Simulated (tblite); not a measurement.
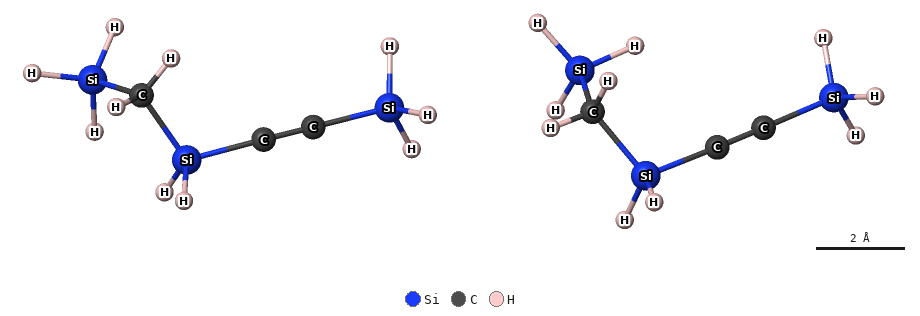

Two geometries of C3H10Si3, drawn at one scale. One is the start of a relaxation, the other its converged end. A ball-and-stick model, seen at a tilt.

These are results of GFN2-xTB geometry optimisation, gas phase in tblite, not measurements. 

Which of the two is the end point?

The right one is the relaxed one. The energy falls by 8.54 kcal/mol in 179 geometry steps. An H atom moves most after the best rigid fit: 1.60 Å. Largest moves by element: H 1.60 Å, Si 0.68 Å, C 0.43 Å. Near-neighbour distances that change, for instance: C–Si 1.861 → 1.899 Å, C–H 1.122 → 1.091 Å, H–Si 1.486 → 1.466 Å, H–Si 1.451 → 1.469 Å. Bond angles that change, for instance: Si–C–Si 107.1° → 115.5°, H–Si–H 106.1° → 110.6°, Si–C–H 113.2° → 108.7°. Groups turn about C–Si by about 50°, C–Si by about 45°. The run took 4 s on 1 thread of AMD EPYC (shared host).
